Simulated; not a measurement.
## Single-point calculation, with input and output: Au

The run: single-point calculation of Au (slab, 4 atoms in the cell). Method and program: DFT, PBE, all-electron PAW with datasets made for the crystal, scalar-relativistic, no spin polarisation.

It belongs to a series of runs on one base structure; here: crystal datasets. Figures and captions count atoms from 1; the log counts them from 0 in places.

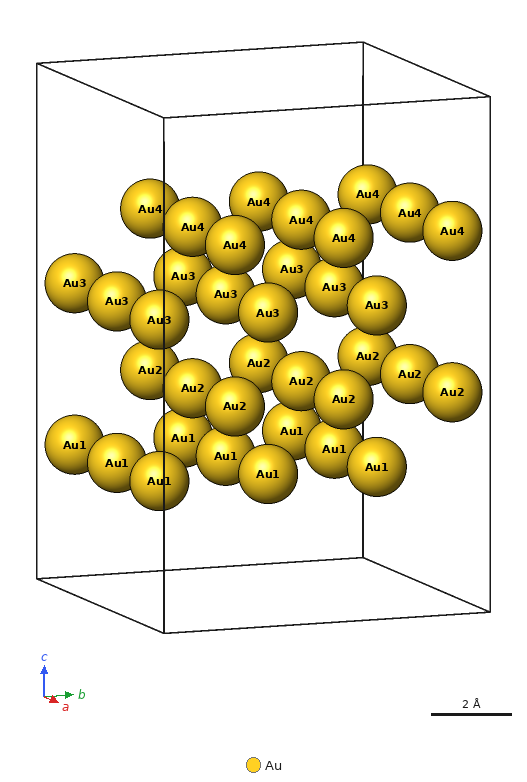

*The structure as given in the input (spheres-only view of the 3 × 3 repeat of the cell, with the vacuum cut short, seen slightly off an axis; atoms are numbered from 1 in the order of the input).*

Input file
```yaml
crystal:
  lattice:
    - [2.9400990585, 0.0, 0.0]
    - [0.0, 2.9400990585, 0.0]
    - [0.0, 0.0, 22.2369]
  atoms:
    - { symbol: Au, position: [0.25, 0.25, 0.3611398467] }
    - { symbol: Au, position: [0.75, 0.75, 0.4532804822] }
    - { symbol: Au, position: [0.25, 0.25, 0.5467195176] }
    - { symbol: Au, position: [0.75, 0.75, 0.6388601529] }
kpoints:
  mp_grid: { grid: [12, 12, 1] }
scf:
  occupations: { method: fermi_dirac, width: 0.05 }
hamiltonian:
  xc: pbe
  pseudopotentials: { kind: all_electron, datasets: crystal }
output:
  forces: true
  stress: true
  eigenvalues: true
efield:
  axis: 3
  amplitude: 0
  dipole_correction: true
```

Machine: 1 thread of Intel Xeon (Sapphire Rapids), 64 GiB of memory available, shared host.

Run as:
```bash
dft run input.yaml --threads 1 --pin off --max-ram 3584MiB --backend cpu --events-out ev --progress --plain --runs-dir out
```

What the program printed
```
hamiltonian.pseudopotentials.datasets: crystal makes datasets for this crystal and solves the spheres of its atoms anew in each pass: cutoff 260.0 eV, the density's 1040.0 eV; recipe d149f1d8802e.33, for an error of 0.50 meV an atom under PBE, 2.0 meV for the cell; an energy difference from a run of another recipe may be off by several times the error for the cell, under r2SCAN by more, where some 0.1 meV an atom stays at smaller errors; Au in spheres of 1.376 Å, 11 of its electrons in bands, 8 on its site; only band paths and densities of states list, in semicore columns, the levels of the semicore shells that are solved separately: 5s of Au, 5p of Au
band count auto-derived: 29 (N_el = 44.0; filled up to band 22; 27 by the electrons, moments and atoms)
Engine: dft, x86_64-unknown-linux-gnu
Pseudopotentials: kind: all_electron
Pseudopotential: Au, paw, valence charge 19, recommended cutoff 260 eV (normal), crystal/all_electron/pbe/scalar/gaussian/Au, Koelling and Harmon's equation, gaussian nucleus
Functional definition: PBE
  parameter kappa = 0.804
  parameter beta = 0.06672455060314922
  exchange = pbe_x(kappa = kappa, mu = beta*pi^2/3)
  correlation = pbe_c(beta = beta)
Crystal: 4 atoms, lattice volume = 192.220 Å³
Basis set: ecut = 260 eV, 1823 PW (Γ), exchange–correlation on 32×32×240 points (8 copies of the dense FFT grid, shifted against one another)
Bands: 29, of which v1, the nominal top of the filled ones, is band 22 counted from 1 (21 counted from 0)
Symmetry: 8 space group operations
k-points: 28 of 144
Non-local potential: Au, projectors of the file, l = 0: 1, l = 1: 1, l = 2: 2
PAW form: soft (Blöchl's): semilocal exchange-correlation on the pseudo side does not see the compensation charge
PAW one-centre angular grid: Au, 590 points (default); XC on its mesh's 1815 points in the sphere
Initial density: superposition of atomic densities (neutral atoms: chi_scale 0, normalization atom)
Initial wavefunctions: pseudopotential atomic-orbital guess
Functional: x = pbe(κ = 0.804, μ = 0.2195149727645171), c = pbe(β = 0.06672455060314922)
iter 1 solved again at ethr=1.04e-2 eV; its pass at ethr=1.00e-1 eV (dr2=4.58e0 eV) is discarded
SCF iter   1: F=—  HF=-2068899.617969 eV  |F-HF|=—  |Δ(HF+E_count)|=         —  Δρ=4.52e-2  dr2=4.64e0  ethr=1.04e-2  p=0.000 e·Å  D=3.06e-13 V/Å  ΔV_dip=-0.00 eV  dr2_dipole=3.26e-10  V_vac-E_F(+/−)=4.28/4.28 eV  ⟨swp⟩=3.2  Hψ=4485  notcnv=0
efield: sawtooth ramp at fractional position 0.9500 (placed from the atoms, in the widest stretch of the axis that holds none; the zero of the levels goes with the place), width 0.1000; the density the first Hamiltonian is built on has a dipole p = 0.000 e·Å; the dipole correction subtracts the counter field D = 3.06e-13 V/Å, which shifts the + side's vacuum level by -0.00 eV against the − side's; the planar-averaged density in the ramp window peaks in size at 1.2e-6 e/Å³
preconditioner: auto → LDOS  [metal: Δε(μ)=0.109 eV  Ē_g=7.708 eV  σ=0.050 eV  W_gap=0.48  n_scr=14 (ndim 8)  ℏωp=17.8 eV  f_vac=0.557  D(μ)=1.04/eV (n_scr^D=6)  β→1.0]
SCF iter   2: F=—  HF=-2068899.279363 eV  |F-HF|=—  |Δ(HF+E_count)|=   3.39e-1  Δρ=3.65e-2  dr2=2.52e0  ethr=1.04e-2  p=0.000 e·Å  D=3.35e-5 V/Å  ΔV_dip=-0.00 eV  dr2_dipole=2.79e-8  V_vac-E_F(+/−)=5.05/5.05 eV  ⟨swp⟩=3.1  Hψ=2420  notcnv=0
iter 3 solved again at ethr=1.75e-4 eV; its pass at ethr=5.72e-3 eV (dr2=7.72e-2 eV) is discarded
SCF iter   3: F=—  HF=-2068898.610935 eV  |F-HF|=—  |Δ(HF+E_count)|=   6.68e-1  Δρ=4.82e-3  dr2=8.33e-2  ethr=1.75e-4  p=0.000 e·Å  D=2.65e-6 V/Å  ΔV_dip=-0.00 eV  dr2_dipole=2.29e-10  V_vac-E_F(+/−)=5.02/5.02 eV  ⟨swp⟩=3.7  Hψ=4175  notcnv=0  defer=19
SCF iter   4: F=—  HF=-2068898.590091 eV  |F-HF|=—  |Δ(HF+E_count)|=   2.08e-2  Δρ=9.44e-4  dr2=4.27e-3  ethr=1.75e-4  p=0.000 e·Å  D=4.57e-6 V/Å  ΔV_dip=-0.00 eV  dr2_dipole=1.01e-9  V_vac-E_F(+/−)=5.01/5.01 eV  ⟨swp⟩=3.8  Hψ=1926  notcnv=0  defer=7
SCF iter   5: F=—  HF=-2068898.593419 eV  |F-HF|=—  |Δ(HF+E_count)|=   3.33e-3  Δρ=4.98e-4  dr2=6.72e-4  ethr=9.71e-6  p=-0.000 e·Å  D=-1.19e-6 V/Å  ΔV_dip=0.00 eV  dr2_dipole=2.88e-10  V_vac-E_F(+/−)=5.06/5.06 eV  ⟨swp⟩=3.5  Hψ=2021  notcnv=0  defer=6
SCF iter   6: F=—  HF=-2068898.593356 eV  |F-HF|=—  |Δ(HF+E_count)|=   6.31e-5  Δρ=1.60e-4  dr2=9.59e-5  ethr=1.53e-6  p=0.000 e·Å  D=2.29e-6 V/Å  ΔV_dip=-0.00 eV  dr2_dipole=1.76e-10  V_vac-E_F(+/−)=5.06/5.06 eV  ⟨swp⟩=3.0  Hψ=1808  notcnv=0  defer=1
SCF iter   7: F=—  HF=-2068898.593289 eV  |F-HF|=—  |Δ(HF+E_count)|=   6.64e-5  Δρ=3.07e-5  dr2=1.35e-6  ethr=2.18e-7  p=0.000 e·Å  D=1.33e-7 V/Å  ΔV_dip=-0.00 eV  dr2_dipole=7.85e-13  V_vac-E_F(+/−)=5.06/5.06 eV  ⟨swp⟩=2.9  Hψ=1537  notcnv=0
SCF iter   8: F=—  HF=-2068898.593290 eV  |F-HF|=—  |Δ(HF+E_count)|=   7.75e-7  Δρ=8.59e-6  dr2=2.01e-7  ethr=3.08e-9  p=0.000 e·Å  D=4.20e-7 V/Å  ΔV_dip=-0.00 eV  dr2_dipole=6.80e-12  V_vac-E_F(+/−)=5.06/5.06 eV  ⟨swp⟩=3.0  Hψ=2078  notcnv=0
SCF iter   9: F=-2068898.593290 eV  HF=-2068898.593290 eV  |F-HF|=3.98e-8  |Δ(HF+E_count)|=   5.66e-8  Δρ=1.59e-6  dr2=7.09e-9  ethr=4.57e-10  p=-0.000 e·Å  D=-1.73e-7 V/Å  ΔV_dip=0.00 eV  dr2_dipole=1.70e-12  V_vac-E_F(+/−)=5.06/5.06 eV  ⟨swp⟩=2.5  Hψ=1466  notcnv=0
SCF 1 converged in 9 iterations: F = -2068898.593312 eV  dr2 = 7.09e-9
  Residual-converged pass: ⟨swp⟩=3.0  Hψ=1979  notcnv=0  max |occ|·‖R‖ = 6.4e-6 eV (tolerance 6.7e-6 eV)  dr2=7.12e-9  dr2_onsite=2.39e-9  max |Δocc| = 1.2e-10
  greatest PAW one-centre occupation: 0.890 electrons in one spin orbital (limit 2), on the Au atom at site 3 (counted from 0), in its partial waves of l = 2
SCF converged after 9 iterations
Free energy (F): -2068898.593312 eV
Harris-Foulkes:  -2068898.593312 eV  (|F-HF|=3.98e-8)
Internal energy: -2068898.584736 eV  (E = F + TS)
E sigma→0 (E₀):  -2068898.589024 eV
Entropy (-TS):   -0.008575 eV (-2.144 meV/atom)
Past the cutoff: the bands carry plane waves up to 1.75 times it, of which those up to 1.5 times it add -0.000408 eV an atom, each by itself; the spheres take 0.000489 eV an atom off the energy for waves past 1.75 times it
By the cutoff:   a pressure is off by up to 0.006 GPa (1.2 times the spheres' own share and the shells' term, over an atom's volume, and 0.004 GPa: a bound that held against runs at twice the plane waves)
Past the cutoffs: a stress includes 0.0013 GPa for waves and charges beyond them, in addition to the slope of what the spheres take
In the spheres:  the bands' charges fall short by 7.4e-7 e at most (sound up to 1e-3), those of shells solved beside the bands by 3.8e-7 e (sound up to 5e-4)
Fermi energy:    5.597436 eV
Dipole field:    D = 0.000002 V/Å  (p = 0.000002 e·Å, saw-weighted, corrected)
Work function:   Φ+ = 5.0612 eV   Φ− = 5.0612 eV
Levels:          The Fermi level and band energies are counted from a zero that moves with the ramp; work functions are not
--- Per-component energies (eV) ---
  E_band       = 83.543602
  E_kinetic    = 690.595688
  E_local      = -97049.616862  (includes V_loc(G=0)·N_el)
  E_nonlocal   = 1077.140253
  E_hartree    = 48136.551360
  E_xc         = -299.714008
  E_vxc        = -355.072163  (∫ρ·V_xc dr)
  E_paw        = -2081993.769510  (= ΣΔE_a)
  E_vpaw       = -26510.597742  (= ΣTr[D̂ρ^β])
  E_efield     = 0.000000  (sawtooth field / dipole correction)
  E_vefield    = 0.000000  (∫n·V_field dr)
  E_ewald      = 34582.245064
  E_smearing   = -0.008575  (= −TS)
  E_closure    = 25957.983279  (closes the sum)
  Σ components = -2068898.593312   (vs F -2068898.593312, Δ=-2.33e-10)
  The terms above E_closure are by the made datasets' own strengths, without shells solved beside the bands.
--- Forces (eV/Å), atoms counted from 1 ---
  atom   1  Au     0.00000000    -0.00000000     0.00177028
  atom   2  Au     0.00000000     0.00000000     0.00553258
  atom   3  Au    -0.00000000     0.00000000    -0.00553114
  atom   4  Au    -0.00000000     0.00000000    -0.00177498
  max |Σ_I F_I| component: 3.25e-6 eV/Å
--- Stress (GPa, compression-positive) ---
       -1.813767      -0.000000      -0.000000
       -0.000000      -1.813767      -0.000000
       -0.000000      -0.000000      -0.018632
  P = ⅓ Tr σ = -1.2154 GPa (-12.154 kbar)
  It holds what live shells' own plane waves past their cutoff add
--- Band table (eV; the first three rows and the last of 28) ---
  k-point 0: bands = ["-3.1462", "-1.6567", "-0.6492", "-0.4742", "-0.3570", "0.1411", "0.8676", "1.1998", "1.4866", "1.4866", "2.2784", "2.2784", "2.2876", "2.4562", "2.7336", "2.8040", "3.1464", "3.2732", "3.2732", "3.6500", "3.7665", "3.8778", "3.8778", "5.2916", "7.1273", "10.5128"]
  k-point 1: bands = ["-2.9992", "-1.5342", "-0.5554", "-0.3876", "-0.2514", "0.2127", "0.9025", "1.2632", "1.4584", "1.5107", "1.9590", "2.2024", "2.2931", "2.5812", "2.7483", "2.9189", "2.9202", "3.1333", "3.4259", "3.5446", "3.7022", "3.7689", "3.9128", "5.5632", "7.5007", "10.6125"]
  k-point 2: bands = ["-2.5822", "-1.2375", "-0.3714", "-0.1129", "-0.0681", "0.5560", "1.0341", "1.4301", "1.4318", "1.5699", "1.6082", "2.0201", "2.2211", "2.6169", "2.6190", "2.7315", "2.7997", "2.9939", "3.3908", "3.4032", "3.6724", "3.9108", "3.9364", "6.1811", "8.3835", "10.8747"]
  k-point 27: bands = ["-0.6202", "-0.6202", "-0.3440", "-0.3440", "0.3576", "0.3576", "0.6486", "0.6486", "2.0948", "2.0948", "2.9728", "2.9728", "3.4839", "3.4839", "3.5527", "3.5527", "3.9702", "3.9702", "4.3982", "4.3982", "7.8372", "7.8372", "10.1243", "10.1243", "10.4336", "10.4336"]
```

Key numbers

| quantity | value |
| --- | --- |
| outcome | converged |
| electrons in bands (core shells apart) | 44 |
| free energy | −2068898.5933 eV |
| Fermi energy | 5.597 eV |
| largest force (length of the vector) | 0.006 eV/Å |
| wall time | 23 s |
| peak memory | 0.81 GiB |

Remarks

Spin–orbit coupling is left out, which matters for Au.
